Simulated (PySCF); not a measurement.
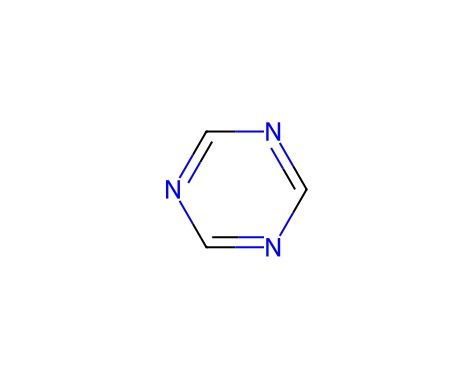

The drawing above gives the connectivity. Computed geometry: PBE0-D3(BJ)/def2-SVP optimisation. No frequency run is at hand to confirm it as a minimum.

What does the molecule look like in three dimensions?

The molecule is C₃H₃N₃. Its SMILES string is `c1ncncn1`. Independent rings (smallest set): 1 of 6 members, 1 of them aromatic. The point group is D3h. All atoms lie on one plane. Coordination: 3 C trigonal planar; 3 N bent.

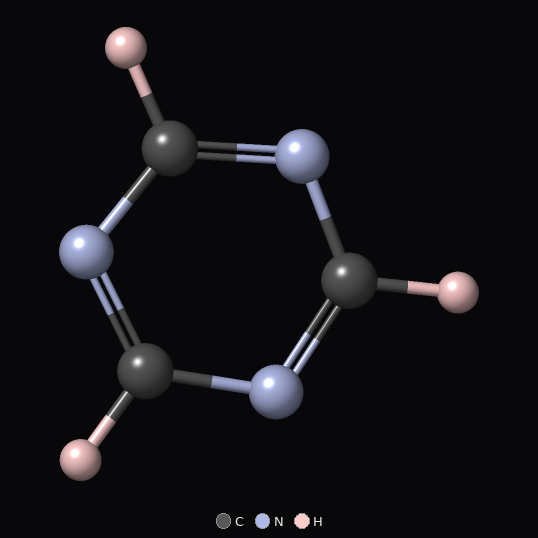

Time and hardware: the PBE0-D3(BJ)/def2-SVP geometry optimisation behind this took 23 s of wall time on one thread of Intel Xeon Platinum 8581C. Shared host.
